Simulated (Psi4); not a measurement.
# U-wB97X-D/def2-SVP (core potential, sweep point 1) run of SbHCl (SMILES [Cl][SbH])

What is the vertical ionisation energy of SbHCl at U-wB97X-D/def2-SVP (core potential, sweep point 1)? 

Program for the calculation: Psi4 1.11.

### Step 1. Starting point

The species is SbHCl (3 atoms), meant as a doublet with charge 0. As SMILES, `[Cl][SbH]`. Geometry: relaxed at PBE0-D4/def2-TZVP.

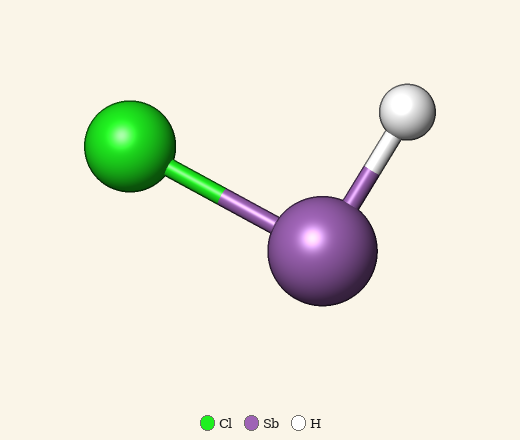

The structure, seen from a chosen angle (chlorine green, antimony purple, hydrogen white).

### Step 2. A single-point energy at U-wB97X-D/def2-SVP (core potential, sweep point 1)

The input, input.inp:

```
memory 1600 MB

molecule molecule1 {
  0 2
  Cl     1.433600     0.355900     0.815000
  Sb    -0.627500     0.630800    -0.272300
  H     -0.817000    -1.051500    -0.556000
  symmetry c1
}

set globals {
  basis                def2-SVP
  reference            uks
  puream               true
  scf_type             pk
  dft_radial_points    99
  dft_spherical_points 590
  maxiter              150
}

energy_value, wavefunction = energy("wb97x-d", return_wfn=True)
```

Started as:

```sh
psi4 -i input.inp -o input.out -n 1
```

input.out:

```text
[...]
    !!!  WARNING: ECP capability is in beta. Please check occupations closely.  !!!
[...]
  Running in c1 symmetry.
[...]
  Nuclear repulsion =   98.280098234391332
[...]
  Multiplicity = 2
[...]
  Nalpha       = 21
  Nbeta        = 20
[...]
    Number of basis functions: 49
[...]
   @UKS iter   1:  -700.93362380851431   -2.01074e+00   5.72398e-03 DIIS/ADIIS
[...]
   @UKS iter   9:  -700.97733857414573   -7.53596e-09   4.43453e-07 DIIS
[...]
   @S^2 Observed:                7.522952502E-01
[...]
    Orbital Energies [Eh]
    ---------------------
    Alpha Occupied:
       1A   -101.659986     2A     -9.567087     3A     -7.318908
       4A     -7.313427     5A     -7.311559     6A     -5.858927
       7A     -4.084922     8A     -4.079869     9A     -4.076366
      10A     -1.428675    11A     -1.425682    12A     -1.423833
      13A     -1.419194    14A     -1.418308    15A     -0.901529
      16A     -0.661325    17A     -0.452759    18A     -0.415841
      19A     -0.414951    20A     -0.362945    21A     -0.289387
    Alpha Virtual:
      22A      0.010139    23A      0.076334    24A      0.249385
      25A      0.321331    26A      0.332823    27A      0.344243
[...]
  @UKS Final Energy:  -700.97733857414573
   => Energetics <=
    Nuclear Repulsion Energy =             98.2800982343913319
    One-Electron Energy =               -1251.8808995484057505
    Two-Electron Energy =                 486.9477067018654566
    DFT Exchange-Correlation Energy =     -34.3239604530964044
    Empirical Dispersion Energy =          -0.0002835089003790
    VV10 Nonlocal Energy =                  0.0000000000000000
    Total Energy =                       -700.9773385741458469
[...]
 Multipole Moments:
 ------------------------------------------------------------------------------------
     Multipole            Electronic (a.u.)      Nuclear  (a.u.)        Total (a.u.)
 ------------------------------------------------------------------------------------
 L = 1.  Multiply by 2.5417464519 to convert [e a0] to [Debye]
 Dipole X            :        -35.1071605           34.1951032           -0.9120573
 Dipole Y            :          6.5946292           -6.4541366            0.1404926
 Dipole Z            :         -0.0000016           -0.0000000           -0.0000016
 Magnitude           :                                                    0.9228146
[...]
```

Wall time 4.8 s (1 thread of Intel Xeon Platinum 8559C (Emerald Rapids), shared host); peak memory 0.42 GiB.

### Step 3. The singlet cation, same level

The input, job.inp:

```
memory 1.6 GB

molecule m {
  1 1
  Cl     1.433600     0.355900     0.815000
  Sb    -0.627500     0.630800    -0.272300
  H     -0.817000    -1.051500    -0.556000
  units angstrom
  symmetry c1
}

set basis def2-SVP
set puream true
set scf_type pk
set dft_radial_points 99
set dft_spherical_points 590

e, wfn = energy('wb97x-d', return_wfn=True)
print_variables()
```

Started as:

```sh
psi4 -n 1 job.inp job.out
```

job.out:

```text
[...]
    !!!  WARNING: ECP capability is in beta. Please check occupations closely.  !!!
[...]
  Running in c1 symmetry.
[...]
  Nuclear repulsion =   98.280098234391332
[...]
  Multiplicity = 1
[...]
  Nalpha       = 20
  Nbeta        = 20
[...]
    Number of basis functions: 49
[...]
   @RKS iter   1:  -700.62833707750724   -1.70545e+00   4.69381e-03 ADIIS/DIIS
[...]
   @RKS iter   9:  -700.66681878465317   -8.17352e-09   2.79051e-07 DIIS
[...]
    Orbital Energies [Eh]
    ---------------------
    Doubly Occupied:
       1A   -101.911796     2A     -9.817071     3A     -7.569074
       4A     -7.564044     5A     -7.560173     6A     -6.150034
       7A     -4.380605     8A     -4.371528     9A     -4.362298
      10A     -1.722556    11A     -1.720427    12A     -1.712645
      13A     -1.707110    14A     -1.704787    15A     -1.140838
      16A     -0.908993    17A     -0.690912    18A     -0.651207
      19A     -0.637692    20A     -0.597405
[...]
  @RKS Final Energy:  -700.66681878465317
   => Energetics <=
    Nuclear Repulsion Energy =             98.2800982343913319
    One-Electron Energy =               -1240.9781780723653810
    Two-Electron Energy =                 476.1980509879917918
    DFT Exchange-Correlation Energy =     -34.1665064257706561
    Empirical Dispersion Energy =          -0.0002835089003790
    VV10 Nonlocal Energy =                  0.0000000000000000
    Total Energy =                       -700.6668187846532874
[...]
 Multipole Moments:
 ------------------------------------------------------------------------------------
     Multipole            Electronic (a.u.)      Nuclear  (a.u.)        Total (a.u.)
 ------------------------------------------------------------------------------------
 L = 1.  Multiply by 2.5417464519 to convert [e a0] to [Debye]
 Dipole X            :        -35.2561191           34.1951032           -1.0610160
 Dipole Y            :          6.4171646           -6.4541366           -0.0369720
 Dipole Z            :         -0.0000003           -0.0000000           -0.0000003
 Magnitude           :                                                    1.0616599
[...]
```

Wall time 4.2 s (1 thread of Intel Xeon Platinum 8559C (Emerald Rapids), shared host); peak memory 0.42 GiB.

### Step 4. Results

Level: U-wB97X-D/def2-SVP (core potential, sweep point 1).

| quantity | value |
| --- | --- |
| doublet SbHCl: total energy | -700.97734 Eh |
| doublet SbHCl: dipole moment | 2.35 D |
| doublet SbHCl: HOMO energy (highest over α and β) | -7.87 eV |
| doublet SbHCl: LUMO energy (lowest over α and β) | -1.78 eV |
| doublet SbHCl: dispersion energy | -0.74 kJ/mol |
| doublet SbHCl: ⟨S²⟩ | 0.752 |
| singlet cation: total energy | -700.66682 Eh |
| singlet cation: HOMO energy | -16.26 eV |
| singlet cation: LUMO energy | -9.07 eV |
| singlet cation: HOMO–LUMO gap | 7.19 eV |
| singlet cation: dispersion energy | -0.74 kJ/mol |
| vertical ionisation energy (to the singlet cation) | 8.450 eV |

**Reading.** The vertical ionisation energy comes to 8.45 eV (195 kcal/mol). Only the singlet of the ionised species was computed; a triplet could lie lower.
